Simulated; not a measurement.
# WS2 monolayer (1T): phonons and vibrational spectra, part 2 of 2

Wanted: phonon frequencies of WS2 monolayer (1T) and what follows from them.

DFT PBEsol, scalar-relativistic, plane waves, PAW; PAW set soft_1.

So far. Step 4 (Tight relaxation): The largest force component left is 0.12 meV/Å, within the tolerances set. Step 5 (Zone-centre response): Before it was imposed, the acoustic sum rule was missed by 2.1e-5 eV/Å². Small misses are needed for a sound result but don't prove that mesh and cutoff are converged. The lowest optical mode is real, 226 cm⁻¹.

## 6. The dispersion

Stability and thermal properties need the whole zone. Linear response on a 6×6×1 q mesh gives force constants as far as a supercell of that size would.

The input, input.yaml:

```yaml
crystal:
  lattice:
    - [3.1452997703, 0.0, 0.0]
    - [-1.5726498852, 2.7239095036, 0.0]
    - [0.0, 0.0, 29.504]
  atoms:
    - { symbol: W, position: [0.0, 0.0, 0.3389370933] }
    - { symbol: S, position: [0.3333333333, 0.6666666667, 0.392828632] }
    - { symbol: S, position: [0.6666666667, 0.3333333333, 0.2850455545] }
  periodic: [true, true, false]
kpoints:
  mp_grid: { grid: [18, 18, 1] }
hamiltonian:
  xc: pbesol
  pseudopotentials: { kind: paw, paw: { folder: soft_1 }, xc_functional: pbe }
scf:
  occupations: { method: methfessel_paxton, width: 0.2 }
output:
  eigenvalues: true
phonons:
  method: dfpt
  qmesh: [6, 6, 1]
  temperatures: { t_max: 1000, t_step: 50 }
  qpath:
    path:
      - [0.0, 0.0, 0.0]
      - [0.5, 0.0, 0.0]
      - [0.33333333, 0.33333333, 0.0]
      - [0.0, 0.0, 0.0]
    npoints: 10
```

On the command line:

```console
> dft run input.yaml --threads 4 --pin off --max-ram 16384MiB --backend cpu --events-out ev --progress --plain --runs-dir out
```

Numbers of over 12 decimals in the logs are rounded to 6 here.

Output:

```text
[...]
Crystal: 3 atoms, lattice volume = 252.776 Å³
Basis set: ecut = 420 eV, 4923 PW (Γ), exchange–correlation on 48×48×400 points (8 copies of the dense FFT grid, shifted against one another)
Bands: 17, of which v1, the nominal top of the filled ones, is band 13 counted from 1 (12 counted from 0)
Symmetry: 12 space group operations
k-points: 37 of 324 (irreducible under 6 space group operations, time reversal used)
[...]
SCF iter   1: F=—  HF=-12029.580221 eV  |F-HF|=—  |Δ(HF+E_count)|=         —  Δρ=2.03e-2  dr2=1.22e0  ethr=3.10e-3  ⟨swp⟩=16.5  Hψ=6941  notcnv=0
[...]
SCF iter  11: F=-12029.159065 eV  HF=-12029.159065 eV  |F-HF|=3.64e-12  |Δ(HF+E_count)|=  6.18e-11  S|Δr|=    0.00e0  Δρ=7.52e-9  dr2=1.34e-13  ethr=1.00e-12  ⟨swp⟩=15.2  Hψ=5490  notcnv=0
SCF 1 converged in 11 iterations: F = -12029.159065 eV  dr2 = 1.34e-13
[...]
phonons: the bands overlap, so this run is a metal and interpolates without the dipole-dipole term. If the crystal is really an insulator or semiconductor, its LO-TO splitting is missing
NSCF: frozen V_eff on 37 k-points
[...]
DFPT response loops at q = (0, 0, 0) (fractional): preconditioner auto → none (partly filled bands, converged f_vac=0.761); β = 0.50; Broyden in place of MSR1
[...]
SCF converged after 11 iterations
[...]
Free energy (F): -12029.159065 eV
[...]
Internal energy: -12029.162084 eV  (E = F + TS)
E sigma→0 (E₀):  -12029.159819 eV
Entropy (-TS):   0.003020 eV (1.007 meV/atom)
Fermi energy:    -4.888024 eV
[...]
--- Band table (eV; the first three rows and the last of 37) ---
  k-point 0: bands = [... 9 lower, -8.2893, -5.9975, -5.6835, -5.6835, -5.2435, -5.2435, -1.3841, -1.3841]
  k-point 1: bands = [... 9 lower, -8.0586, -6.2536, -6.0143, -5.9159, -5.0053, -4.9187, -1.5760, -1.4082]
  k-point 2: bands = [... 9 lower, -7.7866, -7.0456, -6.4513, -5.9838, -4.7734, -4.5001, -1.9564, -1.4503]
  k-point 36: bands = [... 9 lower, -9.1335, -9.1335, -9.0807, -4.2888, -4.2888, -3.8400, -1.1442, -1.1442]
--- Phonons (Γ-DFPT): 6 representative perturbations + reference (Σ response iterations 27) ---
  ASR residual: 1.691e-5 → 0.000e0 eV/Å²; symmetrization residual: 8.723e-6 eV/Å²
[...]
ASR residual per site (eV/Å²): 1.08e-5 1.67e-5 1.69e-5
  Γ frequencies (cm⁻¹): 0.00 0.00 0.00 225.84 225.84 276.00 276.00 371.30 383.39
--- Phonons (arbitrary-q DFPT): 7 irreducible q on the 6×6×1 mesh ---
  q = [0.0000, 0.0000, 0.0000] (star 1, of the zone-centre solve; hermiticity 6.79e-7, symmetrization 2.14e-11, taken by the last average 9.46e-9): -0.00 0.00 0.00 225.84 225.84 276.00 276.00 371.30 383.39
  q = [0.0000, 0.1667, 0.0000] (star 6, 9 solved perturbations on 171 of 324 k-point pairs; hermiticity 4.74e-7, symmetrization 2.34e-10, taken by the last average 1.06e-7): 36.23 58.37 77.61 246.77 269.26 289.28 300.13 371.72 385.60
[...]
q = [0.1667, 0.1667, 0.0000] (star 6, 6 solved perturbations in 1485 linear systems a pass and spin channel, the states on 324 of 324 k-point pairs; hermiticity 5.28e-7, symmetrization 2.66e-10, taken by the last average 1.37e-7): 78.03 88.05 89.87 261.83 287.98 303.87 329.06 363.09 369.10
[...]
sum rule: each row above includes the acoustic sum rule's correction from the zone centre's row sums; it moved no ω² by more than (0.38 cm⁻¹)²
  mesh force constants: q→R imaginary residual 3.10e-18; ASR residual 1.691e-5 → 0.000e0 eV/Å²; symmetrization residual 5.329e-15 eV/Å²
  interpolated dispersion: 31 rows × 9 modes
  density of states and harmonic sums: on the 24×24×1 q-mesh, interpolated from the force constants of a 6×6×1 supercell (no non-analytic term)
  largest difference from the sums on the solved wave vectors: F 1.86e-2 eV, S 2.22e-5 and C_V 3.59e-6 eV/K
  zero-point energy: 0.131168 eV/cell   skipped modes (ω ≤ 0): 47, of them read as no rigid motion or as one in doubt: 44 (7.309e-1 modes/cell left out, lowest -212.02 cm⁻¹)   left out of the sums: 8.18e-2 of the cell's modes: C_V's classical limit lies that fraction below 3 k_B per atom; for a crystal, a wire or a layer, F and S can be off by more, and a phonons.interpolated_qmesh denser along its periods is the remedy for the sampling
```

Wall time 22 min (4 threads of Arm Neoverse V1, shared host); peak memory 3.1 GiB; 86 min of CPU time.

This step gave:

* sum-rule residual before enforcement: 1.69e-5 eV/Å²
* lowest frequency on the path: -212.0 cm⁻¹
* highest frequency on the path or at a solved wavevector: 386.9 cm⁻¹
* lowest mode on the q mesh (acoustic modes at Γ apart): -212.0 cm⁻¹

Frequencies (cm⁻¹) solved at each irreducible wavevector; negative means imaginary. Frequencies by wavevector, by row:

```csv
q in reciprocal lattice units,star,mode 1,mode 2,mode 3,mode 4,mode 5,mode 6,mode 7,mode 8,mode 9
0 0 0,1,0,0,0,225.8,225.8,276,276,371.3,383.4
0 0.1667 0,6,36.2,58.4,77.6,246.8,269.3,289.3,300.1,371.7,385.6
0 0.3333 0,6,-41.8,88.2,94.5,270.6,298.6,315.2,337.3,359.5,375.2
0 -0.5 0,3,-212,56.1,117.2,281.8,298.9,325.7,342.1,359.9,373.5
0.1667 0.1667 0,6,78,88,89.9,261.8,288,303.9,329.1,363.1,369.1
0.1667 0.3333 0,12,-157.7,54.9,111.6,286.5,303.5,323.9,345.9,350.7,364.6
0.3333 0.3333 0,2,-152.5,-152.5,114.9,309.2,315.5,315.5,339.9,344.2,344.2
```

Interpolated from a 6×6×1 q mesh. Phonon branches along the path, in cm⁻¹:

```csv
point,branch 1,branch 2,branch 3,branch 4,branch 5,branch 6,branch 7,branch 8,branch 9
Γ,0,0,0,226,226,276,276,371,383
M,-212,56,117,282,299,326,342,360,374
K,-152,-152,115,309,316,316,340,344,344
Γ,0,0,0,226,226,276,276,371,383
```

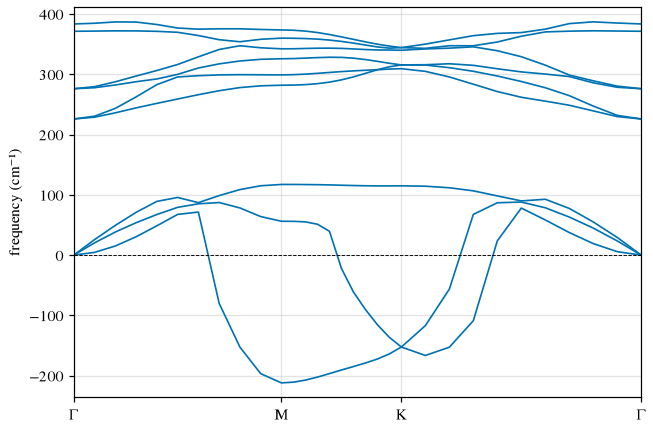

Phonon branches along the path.

The phonon density of states has structure finer than the step of the table below, so its rows give means over 25 cm⁻¹, whole bins alone (the curve runs from -212 to 388 cm⁻¹). Peaks (cm⁻¹: height): 87.5: 0.0517, 112.5: 0.0461, 297.5: 0.0817, 342.5: 0.0790, 372.5: 0.105.

Tetrahedra on a 24×24×1 mesh, mean over bins of 5 cm-1. Interpolated from a 6×6×1 q mesh. Table of phonon density of states by wavenumber; means over each step:

```csv
wavenumber (cm⁻¹),phonon density of states (1/cm⁻¹/cell)
-200,0.00401
-175,0.00740
-150,0.00433
-125,0.00347
-100,0.00311
-75,0.00274
-50,0.00186
-25,0.00159
0,0.00301
25,0.00695
50,0.0152
75,0.0291
100,0.0277
125,0.00952
150,0
175,0
200,0
225,0.00258
250,0.0126
275,0.0307
300,0.0574
325,0.0332
350,0.0570
375,0.0447
```

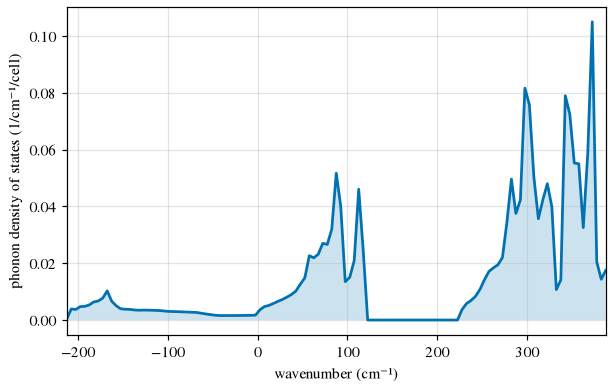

Phonon density of states, plotted against wavenumber.

The partial phonon density of states has structure finer than the step of the table below, so its rows give means over 25 cm⁻¹, whole bins alone (the curve runs from -220 to 409 cm⁻¹). Peaks (cm⁻¹: height): S 301.9: 0.0677, 345.4: 0.0673, 369.1: 0.0647; W -168.2: 0.0074, -124.8: 0.00745, -93.2: 0.0066, -45.8: 0.0056, 88.6: 0.0367, 112.3: 0.0284, 373.0: 0.00492.

Phonopy on the run's constants, 21x21x1 mesh, Gaussian sigma 4.5 cm-1. Interpolated from a 6×6×1 q mesh. The partial phonon density of states by wavenumber; means over each step; values in 1/cm⁻¹/cell:

```csv
wavenumber (cm⁻¹),S,W
-200,3.7e-4,0.00361
-175,5.7e-4,0.00647
-150,3.5e-4,0.00397
-125,3.3e-4,0.00389
-100,2.2e-4,0.00288
-75,1.6e-4,0.00221
-50,2.3e-4,0.00302
-25,3.5e-5,6.1e-4
0,3.8e-4,0.00109
25,0.00144,0.00524
50,0.00282,0.0130
75,0.00456,0.0249
100,0.00424,0.0235
125,0.00138,0.00826
150,0,0
175,0,0
200,9.0e-7,3.0e-7
225,0.00212,6.6e-4
250,0.0104,0.00223
275,0.0278,0.00274
300,0.0538,0.00324
325,0.0329,0.00272
350,0.0539,0.00133
375,0.0404,0.00374
```

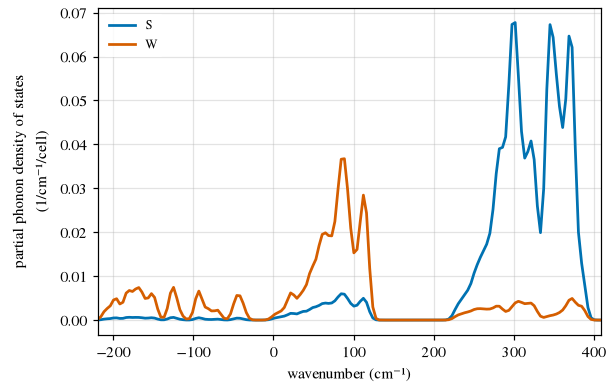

Partial phonon density of states, plotted against wavenumber.

Symmetry leaves 7 wavevectors to solve. The lowest mode among them, the acoustic zeros apart, lies at q = (0, -0.5, 0) and is imaginary, 212.0i cm⁻¹, so the energy falls along it.

## 7. Another isotope, element S, natural mass 32.06 amu

An isotope changes the mass and not the force constants, so no new electronic calculation is needed; the shifts show which modes move this element.

The same force constants with the mass of S changed from 32.060 to 33.968 u (phonopy, no LO-TO term). Both lists are sorted by frequency; levels can cross, so a row need not hold one and the same mode. Modes under 3 cm⁻¹ are left out. Isotope shifts, by row:

```csv
q,rank,natural mass (cm⁻¹),changed mass (cm⁻¹)
0 0 0,4,225.8,221.1
0 0 0,5,225.8,221.1
0 0 0,6,276,268.1
0 0 0,7,276,268.1
0 0 0,8,371.3,360.7
0 0 0,9,383.4,375.3
0 0.1667 0,1,36.23,35.93
0 0.1667 0,2,58.37,57.98
0 0.1667 0,3,77.61,77.29
0 0.1667 0,4,246.8,241.3
0 0.1667 0,5,269.3,262.6
0 0.1667 0,6,289.3,281.1
0 0.1667 0,7,300.1,292.3
0 0.1667 0,8,371.7,361.3
0 0.1667 0,9,385.6,376.9
0 0.3333 0,1,-41.81,-41.69
0 0.3333 0,2,88.15,87.72
0 0.3333 0,3,94.51,93.93
0 0.3333 0,4,270.6,264.2
0 0.3333 0,5,298.6,290.1
0 0.3333 0,6,315.2,307.4
0 0.3333 0,7,337.3,328.1
0 0.3333 0,8,359.5,349.6
0 0.3333 0,9,375.2,365.6
0 -0.5 0,1,-212,-211.4
0 -0.5 0,2,56.12,55.9
0 -0.5 0,3,117.2,116.8
0 -0.5 0,4,281.8,274.8
0 -0.5 0,5,298.9,290.4
0 -0.5 0,6,325.7,317.5
0 -0.5 0,7,342.1,332.4
0 -0.5 0,8,359.9,349.6
0 -0.5 0,9,373.5,364.1
```

A mode of this element alone would shift by -2.85 %. The highest zone-centre frequency without the field goes from 383.4 to 375.3 cm⁻¹ (-2.1 %). The product of the frequency ratios over all optical modes at Γ is 0.860; the product rule, (m/m′)^(3k/2) (M′/M)^(3/2) with k = 2 such atoms and M the mass of the cell, gives 0.860.

## 8. Another isotope, element W, natural mass 183.84 amu

The same for W, from 183.84 to 185.95 u.

A mode of this element alone would shift by -0.57 %. The highest zone-centre frequency without the field goes from 383.4 to 382.8 cm⁻¹ (-0.1 %). The product of the frequency ratios over all optical modes at Γ is 0.996; the product rule, (m/m′)^(3k/2) (M′/M)^(3/2) with k = 1 such atoms and M the mass of the cell, gives 0.996.

## 9. Results

```yaml
space_group_after_relaxation_within_0p01_a: P-3m1
area_per_atom: 2.86 Å²
electronic_character: no gap on this mesh
highest_optical_mode_at_the_zone_centre_no_lo_to_term: 383 cm⁻¹
lowest_optical_zone_centre_mode: 226 cm⁻¹
lowest_mode_on_the_q_mesh_acoustic_modes_at_gamma_apart: -212 cm⁻¹
highest_frequency_on_the_path_or_at_a_solved_wavevector: 387 cm⁻¹
imaginary_modes_on_the_6x6x1_q_mesh: yes
```

**Reading.** Modes are clearly imaginary (beyond 10i cm⁻¹) at 4 of the 7 irreducible wavevectors, most at q = (0, -0.5, 0) (212.0i cm⁻¹), so this structure is not a minimum of the energy. The optical modes at Γ span 226 to 383 cm⁻¹. The highest mode in this list at Γ, 383.4 cm⁻¹, is mostly motion of S (74 % of the kinetic energy). With no gap, or one that is small against the smearing, the frequencies hang on the k mesh and the smearing, most of all near Kohn anomalies. In a sheet or slab the interpolated bending branch near Γ is rough, since the rotational sum rule isn't imposed. Spin-orbit coupling is left out, which can matter for the heavy elements here. The PAW files were made for PBE and serve the other functionals too. The starting cell was built on a prototype and not taken from a measurement. These are harmonic frequencies at zero temperature: anharmonic shifts, linewidths and thermal expansion are left out.

[Logs are printed without paths, hosts, clocks, repeated set-up lines and the standing remarks that a program may print on its own settings, such as how far it seeks lower states.]

[Hosts, paths, dates, database ids (printed as entryN), source tags and the programs' standing remarks are cut or masked in the printed files.]
